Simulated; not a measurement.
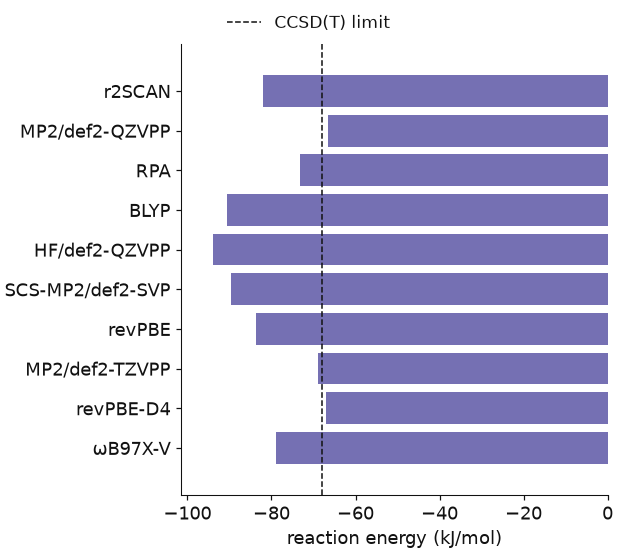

Electronic reaction energy of CH₈B₂N₂ (BNBNC) + HF (F) → CH₅BFN (CNBF) + BNH₄ (BN) (SMILES in brackets) at several levels (functionals in def2-TZVPP unless a basis is named), isolated molecules at PBE0-D4 triple-zeta geometries, minima by their frequencies, no zero-point or thermal terms. The line is frozen-core CCSD(T) at the basis limit (MP2 extrapolated from triple and quadruple zeta, plus CCSD(T) less MP2 in a smaller set). RPA holds a correlation term that converges slowly with the basis, so part of the distance to the limit is basis error. No dispersion term is added to r2SCAN, BLYP and revPBE. The distance of MP2/def2-QZVPP, SCS-MP2/def2-SVP and MP2/def2-TZVPP to the limit includes basis error. The limit lies 4.2 kJ/mol from CCSD(T)/def2-TZVPP, so the line itself is uncertain by a part of that.

What range do the values span, the line included?

From −94.0 kJ/mol (HF/def2-QZVPP) to −66.4 kJ/mol (MP2/def2-QZVPP).

Which level comes closest to the line (CCSD(T) limit), and which misses most?

Closest revPBE-D4 (−67.1 kJ/mol), against −68.0 kJ/mol; farthest HF/def2-QZVPP (−94.0 kJ/mol).

Note: one conformer of each flexible molecule.
